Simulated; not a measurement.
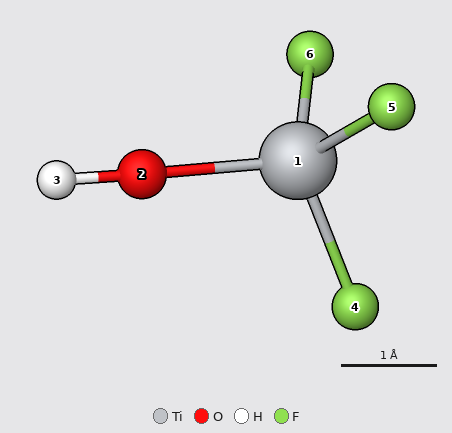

Figure 1. The input geometry (ball-and-stick view, seen at a tilt; atoms are numbered from 1 in the order of the input). Sticks mark near contacts. Bond lengths as drawn: F–Ti 1.73 Å, H–O 0.94 Å and O–Ti 1.72 Å.

**Run report: TiHOF3, molecular dynamics (part 1 of 3)**

System: TiHOF3.
Method: RHF/def2-SVP.

It belongs to a series of runs on one base structure; here: dynamics from the start. Figures and captions count atoms from 1; the log counts them from 0 in places.

**Input**
```yaml
crystal:
  periodic: [false, false, false]
  atoms:
    - { symbol: Ti, position_ang: [-0.083138, -0.026291, -0.034196] }
    - { symbol: O, position_ang: [-0.343541, -0.108182, 1.668787] }
    - { symbol: H, position_ang: [-0.502447, -0.153536, 2.598133] }
    - { symbol: F, position_ang: [1.612257, -0.000446, -0.383101] }
    - { symbol: F, position_ang: [-0.803202, 1.407448, -0.684114] }
    - { symbol: F, position_ang: [-0.787531, -1.400393, -0.816608] }
basis:
  gaussian: { orbitals: def2-SVP }
hamiltonian:
  xc: hf
md:
  timestep: 0.5
  n_steps: 150
  ensemble: nvt_langevin
  temperature: 500.0
  initial_velocities: maxwell_boltzmann
  seed: 321633
  friction: 0.02
  temperature_schedule:
    - { n_steps: 37, end_temperature: 500.0 }
    - { n_steps: 113, end_temperature: 125.0 }
```

Machine: 1 thread of Arm Neoverse V2, 24 GiB of memory available, shared host.

Launch command:
```bash
dft run input.yaml --threads 1 --pin off --max-ram 2048MiB --backend cpu --events-out ev --progress --plain --runs-dir out
```

**Log**
```
Engine: dft, aarch64-unknown-linux-gnu
Functional definition: HF
  exchange = exact_x
  correlation = 0
1005 factors; integrals over basis functions are off by at most 6.7e-4 eV
mean field evaluation 1: about -33243.4620 eV, gradient 6.8e1 eV
mean field evaluation 2: about -33243.5558 eV, gradient 6.8e1 eV
mean field evaluation 4: about -33252.1934 eV, gradient 3.9e0 eV
mean field evaluation 8: about -33252.2651 eV, gradient 1.1e-1 eV
mean field -33252.26517090 eV, -1221.9982058358 hartree, gradient 8.0e-5 eV, S^2 0.000000; 0 other end points of the search recorded, 0 dependent functions left out
the calculation of the forces begins
reference -33252.26517090 eV, -1221.9982058358 hartree; 29, 29 occupied and 63, 63 virtual orbitals, 1005 factors
md step     0: t =     0.00 fs  T =   416.7 K (target 500.0 K)  F+E_penalty+E_count = -33252.26517090 eV  E_kin = 0.323150 eV  (39 SCF iters)
these checks for a lower state are left out or cut short: starts, cluster_reference, orbital_swaps, neighbouring_geometries, increment
1005 factors; integrals over basis functions are off by at most 5.6e-4 eV
mean field evaluation 16: about -33252.2501 eV, gradient 1.6e-3 eV
mean field -33252.25015629 eV, -1221.9976540589 hartree, gradient 1.7e-5 eV, S^2 0.000000; 0 other end points of the search recorded, 0 dependent functions left out
the calculation of the forces begins
reference -33252.25015629 eV, -1221.9976540589 hartree; 29, 29 occupied and 63, 63 virtual orbitals, 1005 factors
md step     1: t =     0.50 fs  T =   367.9 K (target 500.0 K)  F+E_penalty+E_count = -33252.25015629 eV  E_kin = 0.285327 eV  (42 SCF iters)
[... from here on the SCF iterations and repeated set-up lines of each step are left out, up to the last step ...]
md step     2: t =     1.00 fs  T =   338.5 K (target 500.0 K)  F+E_penalty+E_count = -33252.21601456 eV  E_kin = 0.262542 eV  (41 SCF iters)
md step     3: t =     1.50 fs  T =   258.8 K (target 500.0 K)  F+E_penalty+E_count = -33252.18403388 eV  E_kin = 0.200676 eV  (41 SCF iters)
md step     4: t =     2.00 fs  T =   232.2 K (target 500.0 K)  F+E_penalty+E_count = -33252.18238463 eV  E_kin = 0.180123 eV  (41 SCF iters)
md step     5: t =     2.50 fs  T =   229.3 K (target 500.0 K)  F+E_penalty+E_count = -33252.20708984 eV  E_kin = 0.177805 eV  (41 SCF iters)
md step     6: t =     3.00 fs  T =   272.3 K (target 500.0 K)  F+E_penalty+E_count = -33252.23170610 eV  E_kin = 0.211213 eV  (41 SCF iters)
md step     7: t =     3.50 fs  T =   277.4 K (target 500.0 K)  F+E_penalty+E_count = -33252.23769623 eV  E_kin = 0.215123 eV  (41 SCF iters)
md step     8: t =     4.00 fs  T =   254.7 K (target 500.0 K)  F+E_penalty+E_count = -33252.22056499 eV  E_kin = 0.197526 eV  (41 SCF iters)
md step     9: t =     4.50 fs  T =   235.2 K (target 500.0 K)  F+E_penalty+E_count = -33252.18835417 eV  E_kin = 0.182399 eV  (41 SCF iters)
md step    10: t =     5.00 fs  T =   183.4 K (target 500.0 K)  F+E_penalty+E_count = -33252.15673029 eV  E_kin = 0.142242 eV  (42 SCF iters)
md step    11: t =     5.50 fs  T =   158.5 K (target 500.0 K)  F+E_penalty+E_count = -33252.13684538 eV  E_kin = 0.122908 eV  (42 SCF iters)
md step    12: t =     6.00 fs  T =   154.7 K (target 500.0 K)  F+E_penalty+E_count = -33252.13361376 eV  E_kin = 0.119948 eV  (41 SCF iters)
md step    13: t =     6.50 fs  T =   213.6 K (target 500.0 K)  F+E_penalty+E_count = -33252.14498593 eV  E_kin = 0.165663 eV  (41 SCF iters)
md step    14: t =     7.00 fs  T =   251.2 K (target 500.0 K)  F+E_penalty+E_count = -33252.16245473 eV  E_kin = 0.194791 eV  (41 SCF iters)
md step    15: t =     7.50 fs  T =   269.9 K (target 500.0 K)  F+E_penalty+E_count = -33252.17113277 eV  E_kin = 0.209358 eV  (41 SCF iters)
md step    16: t =     8.00 fs  T =   281.6 K (target 500.0 K)  F+E_penalty+E_count = -33252.16006266 eV  E_kin = 0.218370 eV  (41 SCF iters)
md step    17: t =     8.50 fs  T =   273.9 K (target 500.0 K)  F+E_penalty+E_count = -33252.13371817 eV  E_kin = 0.212459 eV  (41 SCF iters)
md step    18: t =     9.00 fs  T =   278.2 K (target 500.0 K)  F+E_penalty+E_count = -33252.10367798 eV  E_kin = 0.215733 eV  (65 SCF iters)
md step    19: t =     9.50 fs  T =   251.8 K (target 500.0 K)  F+E_penalty+E_count = -33252.09048850 eV  E_kin = 0.195319 eV  (41 SCF iters)
md step    20: t =    10.00 fs  T =   263.3 K (target 500.0 K)  F+E_penalty+E_count = -33252.10286664 eV  E_kin = 0.204227 eV  (41 SCF iters)
md step    21: t =    10.50 fs  T =   251.7 K (target 500.0 K)  F+E_penalty+E_count = -33252.12555236 eV  E_kin = 0.195245 eV  (41 SCF iters)
md step    22: t =    11.00 fs  T =   284.9 K (target 500.0 K)  F+E_penalty+E_count = -33252.13853601 eV  E_kin = 0.220953 eV  (41 SCF iters)
md step    23: t =    11.50 fs  T =   263.9 K (target 500.0 K)  F+E_penalty+E_count = -33252.13337080 eV  E_kin = 0.204668 eV  (41 SCF iters)
md step    24: t =    12.00 fs  T =   300.8 K (target 500.0 K)  F+E_penalty+E_count = -33252.11604616 eV  E_kin = 0.233251 eV  (41 SCF iters)
md step    25: t =    12.50 fs  T =   302.0 K (target 500.0 K)  F+E_penalty+E_count = -33252.09733772 eV  E_kin = 0.234208 eV  (41 SCF iters)
md step    26: t =    13.00 fs  T =   311.4 K (target 500.0 K)  F+E_penalty+E_count = -33252.08626120 eV  E_kin = 0.241504 eV  (42 SCF iters)
md step    27: t =    13.50 fs  T =   325.6 K (target 500.0 K)  F+E_penalty+E_count = -33252.08884325 eV  E_kin = 0.252506 eV  (43 SCF iters)
md step    28: t =    14.00 fs  T =   384.8 K (target 500.0 K)  F+E_penalty+E_count = -33252.10823387 eV  E_kin = 0.298409 eV  (43 SCF iters)
md step    29: t =    14.50 fs  T =   396.9 K (target 500.0 K)  F+E_penalty+E_count = -33252.13647889 eV  E_kin = 0.307835 eV  (42 SCF iters)
md step    30: t =    15.00 fs  T =   443.1 K (target 500.0 K)  F+E_penalty+E_count = -33252.16204021 eV  E_kin = 0.343666 eV  (42 SCF iters)
md step    31: t =    15.50 fs  T =   456.0 K (target 500.0 K)  F+E_penalty+E_count = -33252.17302095 eV  E_kin = 0.353671 eV  (41 SCF iters)
md step    32: t =    16.00 fs  T =   470.2 K (target 500.0 K)  F+E_penalty+E_count = -33252.16131233 eV  E_kin = 0.364635 eV  (41 SCF iters)
md step    33: t =    16.50 fs  T =   402.4 K (target 500.0 K)  F+E_penalty+E_count = -33252.13288280 eV  E_kin = 0.312094 eV  (42 SCF iters)
md step    34: t =    17.00 fs  T =   378.6 K (target 500.0 K)  F+E_penalty+E_count = -33252.11274860 eV  E_kin = 0.293612 eV  (41 SCF iters)
md step    35: t =    17.50 fs  T =   354.0 K (target 500.0 K)  F+E_penalty+E_count = -33252.11689193 eV  E_kin = 0.274525 eV  (42 SCF iters)
md step    36: t =    18.00 fs  T =   382.9 K (target 500.0 K)  F+E_penalty+E_count = -33252.13849880 eV  E_kin = 0.297000 eV  (42 SCF iters)
md step    37: t =    18.50 fs  T =   379.7 K (target 500.0 K)  F+E_penalty+E_count = -33252.16094835 eV  E_kin = 0.294489 eV  (41 SCF iters)
md step    38: t =    19.00 fs  T =   417.2 K (target 498.3 K)  F+E_penalty+E_count = -33252.16946080 eV  E_kin = 0.323597 eV  (42 SCF iters)
md step    39: t =    19.50 fs  T =   361.1 K (target 495.0 K)  F+E_penalty+E_count = -33252.15787034 eV  E_kin = 0.280062 eV  (42 SCF iters)
md step    40: t =    20.00 fs  T =   364.2 K (target 491.7 K)  F+E_penalty+E_count = -33252.13389697 eV  E_kin = 0.282476 eV  (42 SCF iters)
md step    41: t =    20.50 fs  T =   345.5 K (target 488.4 K)  F+E_penalty+E_count = -33252.11103506 eV  E_kin = 0.267969 eV  (42 SCF iters)
md step    42: t =    21.00 fs  T =   348.0 K (target 485.1 K)  F+E_penalty+E_count = -33252.09791677 eV  E_kin = 0.269894 eV  (42 SCF iters)
md step    43: t =    21.50 fs  T =   374.0 K (target 481.7 K)  F+E_penalty+E_count = -33252.09312869 eV  E_kin = 0.290024 eV  (43 SCF iters)
md step    44: t =    22.00 fs  T =   386.6 K (target 478.4 K)  F+E_penalty+E_count = -33252.09449986 eV  E_kin = 0.299848 eV  (43 SCF iters)
md step    45: t =    22.50 fs  T =   359.9 K (target 475.1 K)  F+E_penalty+E_count = -33252.09747182 eV  E_kin = 0.279092 eV  (41 SCF iters)
md step    46: t =    23.00 fs  T =   292.8 K (target 471.8 K)  F+E_penalty+E_count = -33252.09769368 eV  E_kin = 0.227055 eV  (42 SCF iters)
md step    47: t =    23.50 fs  T =   284.7 K (target 468.5 K)  F+E_penalty+E_count = -33252.09237625 eV  E_kin = 0.220833 eV  (42 SCF iters)
md step    48: t =    24.00 fs  T =   237.0 K (target 465.2 K)  F+E_penalty+E_count = -33252.07812440 eV  E_kin = 0.183835 eV  (42 SCF iters)
md step    49: t =    24.50 fs  T =   213.3 K (target 461.8 K)  F+E_penalty+E_count = -33252.05621853 eV  E_kin = 0.165392 eV  (42 SCF iters)
md step    50: t =    25.00 fs  T =   238.7 K (target 458.5 K)  F+E_penalty+E_count = -33252.03298548 eV  E_kin = 0.185140 eV  (67 SCF iters)
md step    51: t =    25.50 fs  T =   189.5 K (target 455.2 K)  F+E_penalty+E_count = -33252.01981273 eV  E_kin = 0.146971 eV  (41 SCF iters)
md step    52: t =    26.00 fs  T =   197.7 K (target 451.9 K)  F+E_penalty+E_count = -33252.02689544 eV  E_kin = 0.153367 eV  (43 SCF iters)
md step    53: t =    26.50 fs  T =   272.6 K (target 448.6 K)  F+E_penalty+E_count = -33252.04688967 eV  E_kin = 0.211395 eV  (43 SCF iters)
md step    54: t =    27.00 fs  T =   310.4 K (target 445.2 K)  F+E_penalty+E_count = -33252.06372796 eV  E_kin = 0.240735 eV  (42 SCF iters)
md step    55: t =    27.50 fs  T =   331.8 K (target 441.9 K)  F+E_penalty+E_count = -33252.06624109 eV  E_kin = 0.257295 eV  (42 SCF iters)
md step    56: t =    28.00 fs  T =   295.6 K (target 438.6 K)  F+E_penalty+E_count = -33252.05802165 eV  E_kin = 0.229235 eV  (42 SCF iters)
md step    57: t =    28.50 fs  T =   265.1 K (target 435.3 K)  F+E_penalty+E_count = -33252.04760308 eV  E_kin = 0.205585 eV  (43 SCF iters)
md step    58: t =    29.00 fs  T =   259.6 K (target 432.0 K)  F+E_penalty+E_count = -33252.03762053 eV  E_kin = 0.201314 eV  (42 SCF iters)
md step    59: t =    29.50 fs  T =   293.8 K (target 428.7 K)  F+E_penalty+E_count = -33252.03130815 eV  E_kin = 0.227862 eV  (42 SCF iters)
md step    60: t =    30.00 fs  T =   304.9 K (target 425.3 K)  F+E_penalty+E_count = -33252.03328200 eV  E_kin = 0.236470 eV  (42 SCF iters)
md step    61: t =    30.50 fs  T =   354.9 K (target 422.0 K)  F+E_penalty+E_count = -33252.04651955 eV  E_kin = 0.275247 eV  (43 SCF iters)
md step    62: t =    31.00 fs  T =   402.7 K (target 418.7 K)  F+E_penalty+E_count = -33252.06437203 eV  E_kin = 0.312310 eV  (42 SCF iters)
md step    63: t =    31.50 fs  T =   392.8 K (target 415.4 K)  F+E_penalty+E_count = -33252.07895170 eV  E_kin = 0.304672 eV  (42 SCF iters)
md step    64: t =    32.00 fs  T =   386.6 K (target 412.1 K)  F+E_penalty+E_count = -33252.08391690 eV  E_kin = 0.299841 eV  (42 SCF iters)
md step    65: t =    32.50 fs  T =   388.2 K (target 408.7 K)  F+E_penalty+E_count = -33252.07757915 eV  E_kin = 0.301068 eV  (42 SCF iters)
md step    66: t =    33.00 fs  T =   448.4 K (target 405.4 K)  F+E_penalty+E_count = -33252.06571717 eV  E_kin = 0.347771 eV  (42 SCF iters)
md step    67: t =    33.50 fs  T =   420.8 K (target 402.1 K)  F+E_penalty+E_count = -33252.05856720 eV  E_kin = 0.326330 eV  (43 SCF iters)
md step    68: t =    34.00 fs  T =   461.3 K (target 398.8 K)  F+E_penalty+E_count = -33252.06485595 eV  E_kin = 0.357803 eV  (42 SCF iters)
md step    69: t =    34.50 fs  T =   474.7 K (target 395.5 K)  F+E_penalty+E_count = -33252.08004071 eV  E_kin = 0.368148 eV  (43 SCF iters)
md step    70: t =    35.00 fs  T =   489.7 K (target 392.1 K)  F+E_penalty+E_count = -33252.09298869 eV  E_kin = 0.379768 eV  (43 SCF iters)
md step    71: t =    35.50 fs  T =   520.1 K (target 388.8 K)  F+E_penalty+E_count = -33252.10000559 eV  E_kin = 0.403376 eV  (43 SCF iters)
md step    72: t =    36.00 fs  T =   529.9 K (target 385.5 K)  F+E_penalty+E_count = -33252.09883832 eV  E_kin = 0.410935 eV  (43 SCF iters)
md step    73: t =    36.50 fs  T =   498.5 K (target 382.2 K)  F+E_penalty+E_count = -33252.09309845 eV  E_kin = 0.386650 eV  (43 SCF iters)
md step    74: t =    37.00 fs  T =   433.3 K (target 378.9 K)  F+E_penalty+E_count = -33252.08904673 eV  E_kin = 0.336024 eV  (43 SCF iters)
md step    75: t =    37.50 fs  T =   440.1 K (target 375.6 K)  F+E_penalty+E_count = -33252.08960056 eV  E_kin = 0.341320 eV  (42 SCF iters)
md step    76: t =    38.00 fs  T =   439.6 K (target 372.2 K)  F+E_penalty+E_count = -33252.09196764 eV  E_kin = 0.340900 eV  (43 SCF iters)
md step    77: t =    38.50 fs  T =   396.8 K (target 368.9 K)  F+E_penalty+E_count = -33252.09445286 eV  E_kin = 0.307746 eV  (41 SCF iters)
md step    78: t =    39.00 fs  T =   376.3 K (target 365.6 K)  F+E_penalty+E_count = -33252.09388799 eV  E_kin = 0.291822 eV  (42 SCF iters)
md step    79: t =    39.50 fs  T =   361.3 K (target 362.3 K)  F+E_penalty+E_count = -33252.08775214 eV  E_kin = 0.280249 eV  (42 SCF iters)
md step    80: t =    40.00 fs  T =   351.9 K (target 359.0 K)  F+E_penalty+E_count = -33252.07696663 eV  E_kin = 0.272908 eV  (41 SCF iters)
md step    81: t =    40.50 fs  T =   360.7 K (target 355.6 K)  F+E_penalty+E_count = -33252.06818569 eV  E_kin = 0.279740 eV  (42 SCF iters)
md step    82: t =    41.00 fs  T =   324.2 K (target 352.3 K)  F+E_penalty+E_count = -33252.06567682 eV  E_kin = 0.251436 eV  (67 SCF iters)
md step    83: t =    41.50 fs  T =   383.9 K (target 349.0 K)  F+E_penalty+E_count = -33252.06935428 eV  E_kin = 0.297720 eV  (43 SCF iters)
md step    84: t =    42.00 fs  T =   403.1 K (target 345.7 K)  F+E_penalty+E_count = -33252.07531081 eV  E_kin = 0.312614 eV  (42 SCF iters)
md step    85: t =    42.50 fs  T =   384.8 K (target 342.4 K)  F+E_penalty+E_count = -33252.07869874 eV  E_kin = 0.298467 eV  (42 SCF iters)
md step    86: t =    43.00 fs  T =   373.9 K (target 339.0 K)  F+E_penalty+E_count = -33252.07722293 eV  E_kin = 0.289951 eV  (43 SCF iters)
md step    87: t =    43.50 fs  T =   338.0 K (target 335.7 K)  F+E_penalty+E_count = -33252.07181927 eV  E_kin = 0.262137 eV  (43 SCF iters)
md step    88: t =    44.00 fs  T =   336.6 K (target 332.4 K)  F+E_penalty+E_count = -33252.06547129 eV  E_kin = 0.261016 eV  (42 SCF iters)
md step    89: t =    44.50 fs  T =   361.2 K (target 329.1 K)  F+E_penalty+E_count = -33252.06199523 eV  E_kin = 0.280161 eV  (42 SCF iters)
md step    90: t =    45.00 fs  T =   391.5 K (target 325.8 K)  F+E_penalty+E_count = -33252.06164650 eV  E_kin = 0.303650 eV  (42 SCF iters)
md step    91: t =    45.50 fs  T =   344.1 K (target 322.5 K)  F+E_penalty+E_count = -33252.06426223 eV  E_kin = 0.266863 eV  (42 SCF iters)
md step    92: t =    46.00 fs  T =   372.1 K (target 319.1 K)  F+E_penalty+E_count = -33252.06997494 eV  E_kin = 0.288610 eV  (42 SCF iters)
md step    93: t =    46.50 fs  T =   383.4 K (target 315.8 K)  F+E_penalty+E_count = -33252.07395713 eV  E_kin = 0.297344 eV  (41 SCF iters)
md step    94: t =    47.00 fs  T =   378.4 K (target 312.5 K)  F+E_penalty+E_count = -33252.07190832 eV  E_kin = 0.293472 eV  (42 SCF iters)
md step    95: t =    47.50 fs  T =   324.6 K (target 309.2 K)  F+E_penalty+E_count = -33252.06665678 eV  E_kin = 0.251722 eV  (42 SCF iters)
md step    96: t =    48.00 fs  T =   326.1 K (target 305.9 K)  F+E_penalty+E_count = -33252.06378859 eV  E_kin = 0.252900 eV  (42 SCF iters)
md step    97: t =    48.50 fs  T =   318.1 K (target 302.5 K)  F+E_penalty+E_count = -33252.06725176 eV  E_kin = 0.246692 eV  (42 SCF iters)
md step    98: t =    49.00 fs  T =   308.5 K (target 299.2 K)  F+E_penalty+E_count = -33252.07676903 eV  E_kin = 0.239236 eV  (41 SCF iters)
md step    99: t =    49.50 fs  T =   304.5 K (target 295.9 K)  F+E_penalty+E_count = -33252.08743095 eV  E_kin = 0.236184 eV  (43 SCF iters)
md step   100: t =    50.00 fs  T =   329.5 K (target 292.6 K)  F+E_penalty+E_count = -33252.09529657 eV  E_kin = 0.255530 eV  (42 SCF iters)
md step   101: t =    50.50 fs  T =   353.3 K (target 289.3 K)  F+E_penalty+E_count = -33252.09880499 eV  E_kin = 0.274032 eV  (42 SCF iters)
md step   102: t =    51.00 fs  T =   388.9 K (target 286.0 K)  F+E_penalty+E_count = -33252.09935300 eV  E_kin = 0.301612 eV  (42 SCF iters)
md step   103: t =    51.50 fs  T =   399.7 K (target 282.6 K)  F+E_penalty+E_count = -33252.09968773 eV  E_kin = 0.309954 eV  (43 SCF iters)
md step   104: t =    52.00 fs  T =   447.6 K (target 279.3 K)  F+E_penalty+E_count = -33252.10246418 eV  E_kin = 0.347173 eV  (43 SCF iters)
md step   105: t =    52.50 fs  T =   460.2 K (target 276.0 K)  F+E_penalty+E_count = -33252.10594045 eV  E_kin = 0.356887 eV  (43 SCF iters)
md step   106: t =    53.00 fs  T =   454.0 K (target 272.7 K)  F+E_penalty+E_count = -33252.10802942 eV  E_kin = 0.352090 eV  (43 SCF iters)
md step   107: t =    53.50 fs  T =   476.9 K (target 269.4 K)  F+E_penalty+E_count = -33252.11035908 eV  E_kin = 0.369886 eV  (43 SCF iters)
md step   108: t =    54.00 fs  T =   457.4 K (target 266.0 K)  F+E_penalty+E_count = -33252.11249505 eV  E_kin = 0.354743 eV  (42 SCF iters)
md step   109: t =    54.50 fs  T =   472.1 K (target 262.7 K)  F+E_penalty+E_count = -33252.11312048 eV  E_kin = 0.366142 eV  (43 SCF iters)
md step   110: t =    55.00 fs  T =   468.5 K (target 259.4 K)  F+E_penalty+E_count = -33252.11118263 eV  E_kin = 0.363330 eV  (41 SCF iters)
md step   111: t =    55.50 fs  T =   439.0 K (target 256.1 K)  F+E_penalty+E_count = -33252.10630410 eV  E_kin = 0.340476 eV  (42 SCF iters)
md step   112: t =    56.00 fs  T =   415.7 K (target 252.8 K)  F+E_penalty+E_count = -33252.10048561 eV  E_kin = 0.322391 eV  (43 SCF iters)
md step   113: t =    56.50 fs  T =   390.3 K (target 249.4 K)  F+E_penalty+E_count = -33252.09615209 eV  E_kin = 0.302668 eV  (43 SCF iters)
md step   114: t =    57.00 fs  T =   362.5 K (target 246.1 K)  F+E_penalty+E_count = -33252.09319163 eV  E_kin = 0.281135 eV  (66 SCF iters)
md step   115: t =    57.50 fs  T =   365.1 K (target 242.8 K)  F+E_penalty+E_count = -33252.09160783 eV  E_kin = 0.283166 eV  (43 SCF iters)
md step   116: t =    58.00 fs  T =   377.0 K (target 239.5 K)  F+E_penalty+E_count = -33252.09173330 eV  E_kin = 0.292413 eV  (42 SCF iters)
md step   117: t =    58.50 fs  T =   403.8 K (target 236.2 K)  F+E_penalty+E_count = -33252.09260525 eV  E_kin = 0.313144 eV  (42 SCF iters)
md step   118: t =    59.00 fs  T =   374.4 K (target 232.9 K)  F+E_penalty+E_count = -33252.09284155 eV  E_kin = 0.290373 eV  (43 SCF iters)
md step   119: t =    59.50 fs  T =   356.1 K (target 229.5 K)  F+E_penalty+E_count = -33252.09078375 eV  E_kin = 0.276172 eV  (43 SCF iters)
md step   120: t =    60.00 fs  T =   388.6 K (target 226.2 K)  F+E_penalty+E_count = -33252.08581764 eV  E_kin = 0.301393 eV  (43 SCF iters)
md step   121: t =    60.50 fs  T =   335.8 K (target 222.9 K)  F+E_penalty+E_count = -33252.08047108 eV  E_kin = 0.260402 eV  (42 SCF iters)
md step   122: t =    61.00 fs  T =   339.6 K (target 219.6 K)  F+E_penalty+E_count = -33252.07769043 eV  E_kin = 0.263394 eV  (42 SCF iters)
md step   123: t =    61.50 fs  T =   327.3 K (target 216.3 K)  F+E_penalty+E_count = -33252.07944500 eV  E_kin = 0.253838 eV  (43 SCF iters)
md step   124: t =    62.00 fs  T =   330.8 K (target 212.9 K)  F+E_penalty+E_count = -33252.08563115 eV  E_kin = 0.256554 eV  (43 SCF iters)
md step   125: t =    62.50 fs  T =   323.1 K (target 209.6 K)  F+E_penalty+E_count = -33252.09238329 eV  E_kin = 0.250612 eV  (43 SCF iters)
md step   126: t =    63.00 fs  T =   279.3 K (target 206.3 K)  F+E_penalty+E_count = -33252.09782883 eV  E_kin = 0.216589 eV  (43 SCF iters)
md step   127: t =    63.50 fs  T =   283.1 K (target 203.0 K)  F+E_penalty+E_count = -33252.10154391 eV  E_kin = 0.219551 eV  (43 SCF iters)
md step   128: t =    64.00 fs  T =   278.2 K (target 199.7 K)  F+E_penalty+E_count = -33252.10450337 eV  E_kin = 0.215768 eV  (43 SCF iters)
md step   129: t =    64.50 fs  T =   302.5 K (target 196.3 K)  F+E_penalty+E_count = -33252.10860829 eV  E_kin = 0.234628 eV  (43 SCF iters)
md step   130: t =    65.00 fs  T =   297.8 K (target 193.0 K)  F+E_penalty+E_count = -33252.11552205 eV  E_kin = 0.230994 eV  (42 SCF iters)
md step   131: t =    65.50 fs  T =   297.2 K (target 189.7 K)  F+E_penalty+E_count = -33252.12523590 eV  E_kin = 0.230492 eV  (42 SCF iters)
md step   132: t =    66.00 fs  T =   310.7 K (target 186.4 K)  F+E_penalty+E_count = -33252.13642719 eV  E_kin = 0.240969 eV  (42 SCF iters)
md step   133: t =    66.50 fs  T =   310.0 K (target 183.1 K)  F+E_penalty+E_count = -33252.14767993 eV  E_kin = 0.240408 eV  (43 SCF iters)
```

The run behind this (6 atoms in its input) took 4.9 min of wall time on one thread of Arm Neoverse V2. The machine was shared, so the time is rough. The program was a development build.
